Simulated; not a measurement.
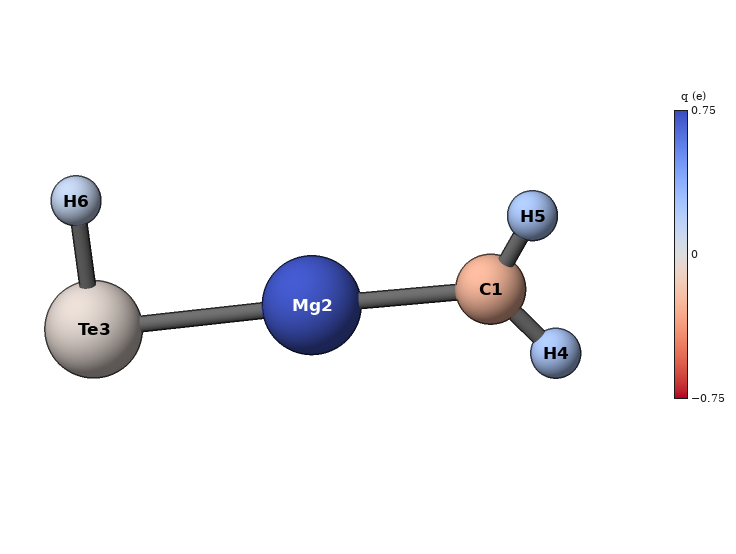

Atoms are coloured by their Mulliken charges. Charge +1, singlet. The computed structure is the end point of a PBE0-D4/def2-TZVP optimisation. No frequency run is at hand to confirm it as a minimum. Method: RKS PBE0-D4/def2-TZVP, core potentials on Te.

### Which atom carries the highest charge (most positive or least negative)?

Mg2 (0.71 e).

### And the lowest?

C1 (−0.25 e).

Give the Mulliken charges atom by atom.

```json
{"atom": "C1", "value (e)": "−0.25"}
{"atom": "Mg2", "value (e)": "0.71"}
{"atom": "Te3", "value (e)": "−0.04"}
{"atom": "H4", "value (e)": "0.23"}
{"atom": "H5", "value (e)": "0.23"}
{"atom": "H6", "value (e)": "0.12"}
```

Mulliken values depend strongly on the basis set and can even reverse the polarity of a bond.

The PBE0-D4/def2-TZVP run behind this (6 atoms in its input) took 21 s (wall time) on 2 threads of Arm Neoverse V1. The host was shared with other jobs. The program was a development build.
